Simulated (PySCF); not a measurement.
# CH₇FP₂Si: core binding energies at several levels of theory

Aim: compute the core binding energies of CH₇FP₂Si (`FC[SiH](P)P`) at several levels, and see how far they spread and what each costs.

Computed with PySCF 2.14.0, with density-fitted response routines of our own, on a single molecule in the gas phase. Atoms count from 0, in the outputs and in this text.

## Step 1: The molecule as given

12 atoms, charge 0, multiplicity 1; geometry from: GFN2-xTB. The atoms were then displaced at random by about 0.01 Å, so the start is not that level's minimum.

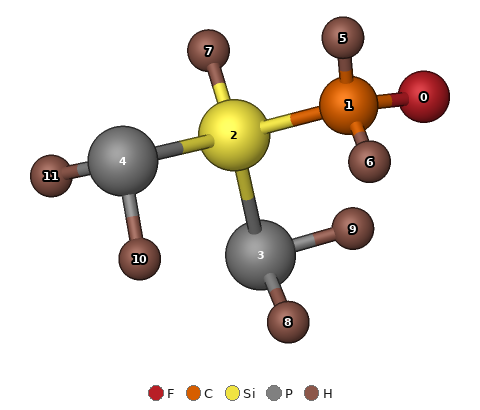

The starting geometry (fluorine red, carbon orange, silicon yellow, phosphorus grey, hydrogen brown), atoms numbered.

## Step 2: Optimising the geometry at PBE0-D3(BJ)/def2-SVP

The job: settings as JSON, then the geometry in Å.

```
{"job": {"xc": "PBE0", "basis": "def2-SVP", "d3": "d3bj", "grid": 1, "shake": 0.01, "kind": "geom"}, "charge": 0, "multiplicity": 1}
F      0.604000     2.388360    -0.245420
C     -0.483500     1.557140    -0.034540
Si    -0.028380    -0.227020    -0.611560
P      2.042180    -0.862560     0.180750
P     -1.787490    -1.492000    -0.027110
H     -1.328490     1.971030    -0.593950
H     -0.697120     1.616860     1.036320
H      0.096180    -0.201550    -2.075390
H      1.661700    -0.725880     1.543180
H      2.544240     0.407110     0.141160
H     -1.317220    -1.822640     1.248770
H     -1.266410    -2.637120    -0.571240
```

Run with:

```bash
> OMP_NUM_THREADS=1 python probes_run.py task.json out
```

One launch serves the whole session: the jobs run in the order shown.

Output:

```text
step   0  E = -1113.42051362  max force = 0.028462
step   1  E = -1113.42607343  max force = 0.006492
step   2  E = -1113.42655531  max force = 0.001847
step   3  E = -1113.42660316  max force = 0.000737
step   4  E = -1113.42662563  max force = 0.000953
step   5  E = -1113.42663388  max force = 0.000726
step   6  E = -1113.42664043  max force = 0.000614
step   7  E = -1113.42664483  max force = 0.000313
optimisation converged
```

Wall time 74 s (1 thread of Arm Neoverse N1, shared host); peak memory 0.51 GiB.

The steps of the relaxation:

```csv
step,energy from step 0 (eV),largest force component (eV/Å)
0,0.0000,1.4636
1,-0.1513,0.3338
2,-0.1644,0.0950
3,-0.1657,0.0379
4,-0.1663,0.0490
5,-0.1665,0.0373
6,-0.1667,0.0316
7,-0.1668,0.0161
```

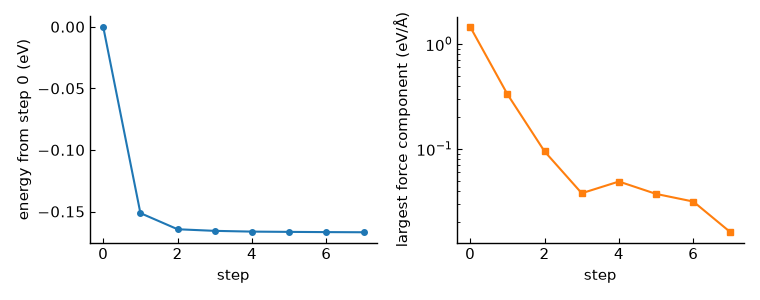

Energy and largest force along the relaxation.

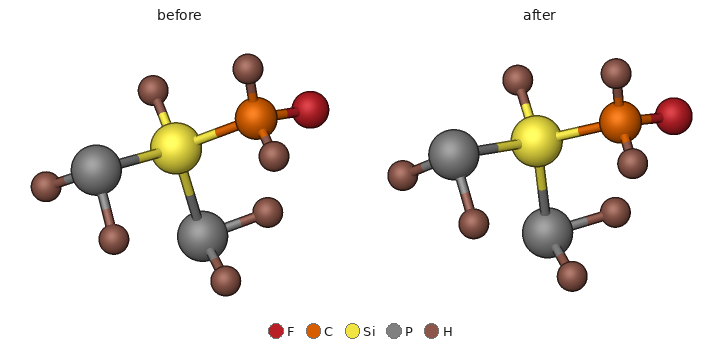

The geometry before (left) and after (right).

Close pairs (by a distance rule), those that changed most:

```csv
bond,before (Å),after (Å),change (Å)
P3–H9,1.366,1.431,+0.065
P4–H11,1.371,1.429,+0.058
Si2–P3,2.306,2.261,-0.046
P4–H10,1.399,1.430,+0.031
Si2–H7,1.469,1.494,+0.025
C1–Si2,1.930,1.906,-0.023
Si2–P4,2.244,2.266,+0.022
C1–H6,1.094,1.105,+0.011
```

The next job starts from the end point, and lists it.

```csv
at the end point,value
point group (found at 0.08 Å tolerance),C1
"rotational constants (GHz, main isotopes)","2.347, 1.596, 1.022"
dipole moment (D),1.21
```

## Step 3: Core-electron binding energies: SCAN, X2C

The job: settings as JSON, then the geometry in Å.

```
{"job": {"kind": "xps"}, "charge": 0, "multiplicity": 1}
F      0.786939     2.372275    -0.088521
C     -0.331517     1.585432     0.096661
Si    -0.030314    -0.145832    -0.642223
P      1.881711    -1.063032     0.140628
P     -1.877569    -1.383215    -0.203347
H     -1.199999     2.067387    -0.387516
H     -0.550210     1.517135     1.177736
H      0.092896    -0.022547    -2.126148
H      1.487678    -0.887723     1.504608
H      2.570100     0.190463     0.086692
H     -1.491067    -1.652915     1.147154
H     -1.301319    -2.589733    -0.707063
```

Method: delta-SCF UKS SCAN, pcX-2 on the ionised atom, pcseg-1 elsewhere, spin-free X2C.

Output:

```text
ground state, core basis on atom 0 (F), 148 functions
  cycle   1  E = -1116.40654817  |g| = 5.41e-01
  cycle   2  E = -1116.32466796  |g| = 9.39e-01
  cycle   3  E = -1116.45697248  |g| = 9.71e-02
  cycle   4  E = -1116.45893173  |g| = 3.27e-02
  cycle   5  E = -1116.45923316  |g| = 7.35e-03
  cycle   6  E = -1116.45924226  |g| = 2.90e-03
  cycle   7  E = -1116.45924611  |g| = 6.57e-04
  cycle   8  E = -1116.45924737  |g| = 1.13e-04
  E(ground) = -1116.53567564 Eh
hole in F 1s of atom 0
  cycle   1  E = -1090.11071446  |g| = 2.58e+00
  cycle   2  E = -1088.50170694  |g| = 2.55e+00
  cycle   3  E = -1090.20372718  |g| = 1.08e+00
  cycle   4  E = -1090.96118964  |g| = 3.23e-01
  cycle   5  E = -1090.99831835  |g| = 1.23e-01
  cycle   6  E = -1091.00602489  |g| = 4.51e-02
  cycle   7  E = -1091.00765963  |g| = 5.82e-03
  cycle   8  E = -1091.00768325  |g| = 2.56e-03
  cycle   9  E = -1091.00768811  |g| = 5.36e-04
  cycle  10  E = -1091.00768810  |g| = 2.78e-04
  E(ion) = -1091.09005607 Eh   <S^2> = 0.7573   hole on atom = 1.000   binding energy = 692.411 eV
ground state, core basis on atom 1 (C), 148 functions
  cycle   1  E = -1116.41679643  |g| = 8.04e-02
  cycle   2  E = -1116.41569919  |g| = 1.01e-01
  cycle   3  E = -1116.41723568  |g| = 2.28e-02
  cycle   4  E = -1116.41731453  |g| = 5.84e-03
  cycle   5  E = -1116.41732137  |g| = 6.64e-04
  cycle   6  E = -1116.41732320  |g| = 1.29e-04
  E(ground) = -1116.49113095 Eh
hole in C 1s of atom 1
  cycle   1  E = -1105.09533270  |g| = 1.50e+00
  cycle   2  E = -1102.00472300  |g| = 2.57e+00
  cycle   3  E = -1105.24637572  |g| = 9.27e-01
  cycle   4  E = -1105.58569360  |g| = 4.70e-01
  cycle   5  E = -1105.65615450  |g| = 1.59e-01
  cycle   6  E = -1105.66401188  |g| = 5.02e-02
  cycle   7  E = -1105.66572538  |g| = 1.28e-02
  cycle   8  E = -1105.66584053  |g| = 6.18e-03
  cycle   9  E = -1105.66587222  |g| = 2.16e-03
  cycle  10  E = -1105.66587592  |g| = 1.06e-03
  cycle  11  E = -1105.66587897  |g| = 5.78e-04
  cycle  12  E = -1105.66587935  |g| = 1.84e-04
  E(ion) = -1105.74027531 Eh   <S^2> = 0.7731   hole on atom = 1.000   binding energy = 292.546 eV
ground state, core basis on atom 2 (Si), 159 functions
  cycle   1  E = -1116.50748079  |g| = 2.86e-01
  cycle   2  E = -1116.50750092  |g| = 3.43e-02
  cycle   3  E = -1116.50738345  |g| = 3.32e-02
  cycle   4  E = -1116.50762085  |g| = 7.70e-03
  cycle   5  E = -1116.50764012  |g| = 4.92e-04
  E(ground) = -1116.54046460 Eh
hole in Si 1s of atom 2
  cycle   1  E = -1047.56248507  |g| = 4.35e+00
  cycle   2  E = -1047.13295811  |g| = 2.37e+00
  cycle   3  E = -1047.63613043  |g| = 1.16e+00
  cycle   4  E = -1048.52927843  |g| = 4.25e-01
  cycle   5  E = -1048.63342693  |g| = 1.62e-01
  cycle   6  E = -1048.64084882  |g| = 7.97e-02
  cycle   7  E = -1048.64340256  |g| = 1.31e-02
  cycle   8  E = -1048.64350670  |g| = 6.00e-03
  cycle   9  E = -1048.64352873  |g| = 1.54e-03
  cycle  10  E = -1048.64352766  |g| = 5.00e-04
  cycle  11  E = -1048.64352906  |g| = 3.41e-04
  E(ion) = -1048.68492236 Eh   <S^2> = 0.7531   hole on atom = 1.000   binding energy = 1846.443 eV
hole in Si 2p of atom 2
  cycle   1  E = -1112.22124028  |g| = 1.24e+00
  cycle   2  E = -1111.67551227  |g| = 1.40e+00
  cycle   3  E = -1112.44184063  |g| = 4.20e-01
  cycle   4  E = -1112.55562740  |g| = 1.42e-01
  cycle   5  E = -1112.56353162  |g| = 7.78e-02
  cycle   6  E = -1112.56610656  |g| = 1.12e-02
  cycle   7  E = -1112.56616044  |g| = 4.51e-03
  cycle   8  E = -1112.56617467  |g| = 1.76e-03
  cycle   9  E = -1112.56617671  |g| = 5.28e-04
  cycle  10  E = -1112.56617730  |g| = 3.13e-04
  E(ion) = -1112.61164787 Eh   <S^2> = 0.7537   hole on atom = 1.002   binding energy = 106.909 eV
  2p3/2 = 106.687 eV   2p1/2 = 107.310 eV
ground state, core basis on atom 3 (P), 159 functions
  cycle   1  E = -1116.52588108  |g| = 3.40e-01
  cycle   2  E = -1116.52566632  |g| = 4.32e-02
  cycle   3  E = -1116.52511159  |g| = 6.03e-02
  cycle   4  E = -1116.52633509  |g| = 5.17e-03
  cycle   5  E = -1116.52634140  |g| = 2.98e-03
  cycle   6  E = -1116.52634483  |g| = 5.28e-04
  cycle   7  E = -1116.52634318  |g| = 1.05e-04
  E(ground) = -1116.57072700 Eh
hole in P 1s of atom 3
  cycle   1  E = -1036.36450870  |g| = 4.72e+00
  cycle   2  E = -1034.60733272  |g| = 2.61e+00
  cycle   3  E = -1027.24324358  |g| = 2.64e+00
  cycle   4  E = -1037.45702110  |g| = 3.16e-01
  cycle   5  E = -1037.43926520  |g| = 3.90e-01
  cycle   6  E = -1037.51915606  |g| = 7.66e-02
  cycle   7  E = -1037.52076153  |g| = 3.20e-02
  cycle   8  E = -1037.52120949  |g| = 8.17e-03
  cycle   9  E = -1037.52123886  |g| = 2.99e-03
  cycle  10  E = -1037.52124458  |g| = 5.93e-04
  cycle  11  E = -1037.52124606  |g| = 3.16e-04
  E(ion) = -1037.56614591 Eh   <S^2> = 0.7520   hole on atom = 1.000   binding energy = 2149.824 eV
hole in P 2p of atom 3
  cycle   1  E = -1111.10187695  |g| = 1.38e+00
  cycle   2  E = -1109.43357313  |g| = 1.74e+00
  cycle   3  E = -1111.14669464  |g| = 6.42e-01
  cycle   4  E = -1111.49123457  |g| = 1.11e-01
  cycle   5  E = -1111.49551393  |g| = 6.63e-02
  cycle   6  E = -1111.49753672  |g| = 3.58e-02
  cycle   7  E = -1111.49801390  |g| = 1.18e-02
  cycle   8  E = -1111.49807052  |g| = 2.64e-03
  cycle   9  E = -1111.49807410  |g| = 9.68e-04
  cycle  10  E = -1111.49807576  |g| = 5.74e-04
  cycle  11  E = -1111.49807495  |g| = 2.09e-04
  E(ion) = -1111.55339199 Eh   <S^2> = 0.7537   hole on atom = 1.002   binding energy = 136.529 eV
  2p3/2 = 136.293 eV   2p1/2 = 137.184 eV
```

Wall time 68 s (1 thread of Arm Neoverse N1, shared host); peak memory 0.58 GiB.

The holes in one table. −ε is the ground-state orbital energy:

```csv
hole,stands for,environment,ΔSCF (eV; 2p as the shell's mean),−ε (eV),⟨S²⟩
F1s on F0,F0,fluorine on an sp3 carbon,692.41,666.6,0.757
C1s on C1,C1,sp3 CH2 bonded to F and Si,292.55,275.7,0.773
Si1s on Si2,Si2,"silicon bonded to C, 2 P, H",1846.44,1793.9,0.753
Si2p on Si2,Si2,"silicon bonded to C, 2 P, H",106.89,96.7,0.754
P1s on P3,"P3, P4","phosphorus bonded to Si, 2 H",2149.82,2092.8,0.752
P2p on P3,"P3, P4","phosphorus bonded to Si, 2 H",136.59,125.8,0.754
```

Each hole run stands for the others of its class of like atoms.

With the spin-orbit splitting: Si2 2p3/2 106.69, 2p1/2 107.31 eV; P3 2p3/2 136.29, 2p1/2 137.18 eV. The table gives each 2p level as the mean over the whole 2p shell (two parts 2p3/2, one part 2p1/2), which differs a little from the single hole in the log.

## Step 4: X-ray photoelectron lines: B3LYP, X2C

The job, as its differences from that of step 3:

```diff
@@ -1,2 +1,2 @@
-{"job": {"kind": "xps"}, "charge": 0, "multiplicity": 1}
+{"job": {"kind": "xps", "xc": "B3LYP"}, "charge": 0, "multiplicity": 1}
 F      0.786939     2.372275    -0.088521
```

Method: delta-SCF UKS B3LYP, pcX-2 on the ionised atom, pcseg-1 elsewhere, spin-free X2C.

Output:

```text
ground state, core basis on atom 0 (F), 148 functions
  cycle   1  E = -1116.50704205  |g| = 4.90e-01
  cycle   2  E = -1116.45537880  |g| = 7.88e-01
  cycle   3  E = -1116.54743899  |g| = 5.49e-02
  cycle   4  E = -1116.54802030  |g| = 2.07e-02
  cycle   5  E = -1116.54814132  |g| = 5.01e-03
  cycle   6  E = -1116.54814943  |g| = 1.20e-03
  cycle   7  E = -1116.54815003  |g| = 1.64e-04
  E(ground) = -1116.54843410 Eh
hole in F 1s of atom 0
  cycle   1  E = -1090.21049028  |g| = 2.60e+00
  cycle   2  E = -1088.76302263  |g| = 2.54e+00
  cycle   3  E = -1090.52177745  |g| = 9.57e-01
  cycle   4  E = -1091.08125789  |g| = 2.91e-01
  cycle   5  E = -1091.11180811  |g| = 8.41e-02
  cycle   6  E = -1091.11482266  |g| = 2.52e-02
  cycle   7  E = -1091.11532180  |g| = 4.01e-03
  cycle   8  E = -1091.11533305  |g| = 1.07e-03
  cycle   9  E = -1091.11533428  |g| = 2.96e-04
  E(ion) = -1091.11541831 Eh   <S^2> = 0.7550   hole on atom = 1.000   binding energy = 692.068 eV
ground state, core basis on atom 1 (C), 148 functions
  cycle   1  E = -1116.49997276  |g| = 6.06e-02
  cycle   2  E = -1116.49942200  |g| = 7.30e-02
  cycle   3  E = -1116.50030560  |g| = 1.26e-02
  cycle   4  E = -1116.50033001  |g| = 1.76e-03
  cycle   5  E = -1116.50033254  |g| = 2.17e-04
  E(ground) = -1116.50025605 Eh
hole in C 1s of atom 1
  cycle   1  E = -1105.18445046  |g| = 1.51e+00
  cycle   2  E = -1102.38961019  |g| = 2.52e+00
  cycle   3  E = -1105.44371196  |g| = 7.98e-01
  cycle   4  E = -1105.69161939  |g| = 3.98e-01
  cycle   5  E = -1105.74420815  |g| = 1.14e-01
  cycle   6  E = -1105.74838976  |g| = 2.94e-02
  cycle   7  E = -1105.74894997  |g| = 6.64e-03
  cycle   8  E = -1105.74898458  |g| = 2.64e-03
  cycle   9  E = -1105.74898945  |g| = 7.55e-04
  cycle  10  E = -1105.74899101  |g| = 3.07e-04
  E(ion) = -1105.74893744 Eh   <S^2> = 0.7614   hole on atom = 1.000   binding energy = 292.558 eV
ground state, core basis on atom 2 (Si), 159 functions
  cycle   1  E = -1116.56265687  |g| = 1.63e-01
  cycle   2  E = -1116.56266218  |g| = 3.97e-02
  cycle   3  E = -1116.56266500  |g| = 3.24e-02
  cycle   4  E = -1116.56287195  |g| = 6.66e-03
  cycle   5  E = -1116.56287734  |g| = 1.28e-03
  cycle   6  E = -1116.56287933  |g| = 7.63e-05
  E(ground) = -1116.56319138 Eh
hole in Si 1s of atom 2
  cycle   1  E = -1047.65670351  |g| = 4.39e+00
  cycle   2  E = -1047.55795956  |g| = 2.23e+00
  cycle   3  E = -1048.14134333  |g| = 9.50e-01
  cycle   4  E = -1048.67903030  |g| = 3.57e-01
  cycle   5  E = -1048.75645746  |g| = 1.02e-01
  cycle   6  E = -1048.75932568  |g| = 4.60e-02
  cycle   7  E = -1048.76014864  |g| = 4.71e-03
  cycle   8  E = -1048.76016237  |g| = 1.69e-03
  cycle   9  E = -1048.76016363  |g| = 3.59e-04
  E(ion) = -1048.76047391 Eh   <S^2> = 0.7521   hole on atom = 1.000   binding energy = 1845.006 eV
hole in Si 2p of atom 2
  cycle   1  E = -1112.28511541  |g| = 1.24e+00
  cycle   2  E = -1111.98590035  |g| = 1.25e+00
  cycle   3  E = -1112.57297994  |g| = 3.04e-01
  cycle   4  E = -1112.63190437  |g| = 9.99e-02
  cycle   5  E = -1112.63603456  |g| = 5.05e-02
  cycle   6  E = -1112.63705793  |g| = 4.12e-03
  cycle   7  E = -1112.63706705  |g| = 1.21e-03
  cycle   8  E = -1112.63706914  |g| = 5.87e-04
  cycle   9  E = -1112.63706966  |g| = 1.72e-04
  E(ion) = -1112.63737466 Eh   <S^2> = 0.7535   hole on atom = 1.002   binding energy = 106.827 eV
  2p3/2 = 106.600 eV   2p1/2 = 107.219 eV
ground state, core basis on atom 3 (P), 159 functions
  cycle   1  E = -1116.59096910  |g| = 1.92e-01
  cycle   2  E = -1116.59106628  |g| = 3.40e-02
  cycle   3  E = -1116.59109341  |g| = 2.07e-02
  cycle   4  E = -1116.59118579  |g| = 5.09e-03
  cycle   5  E = -1116.59119252  |g| = 6.78e-04
  cycle   6  E = -1116.59119115  |g| = 1.62e-04
  E(ground) = -1116.59126615 Eh
hole in P 1s of atom 3
  cycle   1  E = -1036.50138546  |g| = 4.76e+00
  cycle   2  E = -1035.78017289  |g| = 2.41e+00
  cycle   3  E = -1033.70701410  |g| = 1.76e+00
  cycle   4  E = -1036.97689199  |g| = 8.17e-01
  cycle   5  E = -1037.59055566  |g| = 3.05e-01
  cycle   6  E = -1037.63652369  |g| = 1.64e-01
  cycle   7  E = -1037.65058289  |g| = 3.30e-02
  cycle   8  E = -1037.65105549  |g| = 1.18e-02
  cycle   9  E = -1037.65111328  |g| = 5.45e-03
  cycle  10  E = -1037.65112725  |g| = 7.98e-04
  cycle  11  E = -1037.65112707  |g| = 2.90e-04
  E(ion) = -1037.65111244 Eh   <S^2> = 0.7518   hole on atom = 1.000   binding energy = 2148.071 eV
hole in P 2p of atom 3
  cycle   1  E = -1111.19305876  |g| = 1.37e+00
  cycle   2  E = -1110.88530774  |g| = 1.28e+00
  cycle   3  E = -1111.50581307  |g| = 3.04e-01
  cycle   4  E = -1111.57324433  |g| = 1.04e-01
  cycle   5  E = -1111.58006197  |g| = 3.91e-02
  cycle   6  E = -1111.58086102  |g| = 9.40e-03
  cycle   7  E = -1111.58089819  |g| = 2.89e-03
  cycle   8  E = -1111.58090076  |g| = 9.97e-04
  cycle   9  E = -1111.58090183  |g| = 2.55e-04
  E(ion) = -1111.58092756 Eh   <S^2> = 0.7524   hole on atom = 1.002   binding energy = 136.338 eV
  2p3/2 = 136.101 eV   2p1/2 = 136.986 eV
```

Run time: 90 s. Hardware: 1 thread of Arm Neoverse N1, shared host; peak memory 0.62 GiB.

The holes in one table. −ε is the ground-state orbital energy:

```csv
hole,stands for,environment,ΔSCF (eV; 2p as the shell's mean),−ε (eV),⟨S²⟩
F1s on F0,F0,fluorine on an sp3 carbon,692.07,672.0,0.755
C1s on C1,C1,sp3 CH2 bonded to F and Si,292.56,279.0,0.761
Si1s on Si2,Si2,"silicon bonded to C, 2 P, H",1845.01,1803.4,0.752
Si2p on Si2,Si2,"silicon bonded to C, 2 P, H",106.81,99.3,0.753
P1s on P3,"P3, P4","phosphorus bonded to Si, 2 H",2148.07,2102.2,0.752
P2p on P3,"P3, P4","phosphorus bonded to Si, 2 H",136.40,128.0,0.752
```

Each hole run stands for the others of its class of like atoms.

With the spin-orbit splitting: Si2 2p3/2 106.60, 2p1/2 107.22 eV; P3 2p3/2 136.10, 2p1/2 136.99 eV. The table gives each 2p level as the mean over the whole 2p shell (two parts 2p3/2, one part 2p1/2), which differs a little from the single hole in the log.

(Continued in part 2 of 4.)
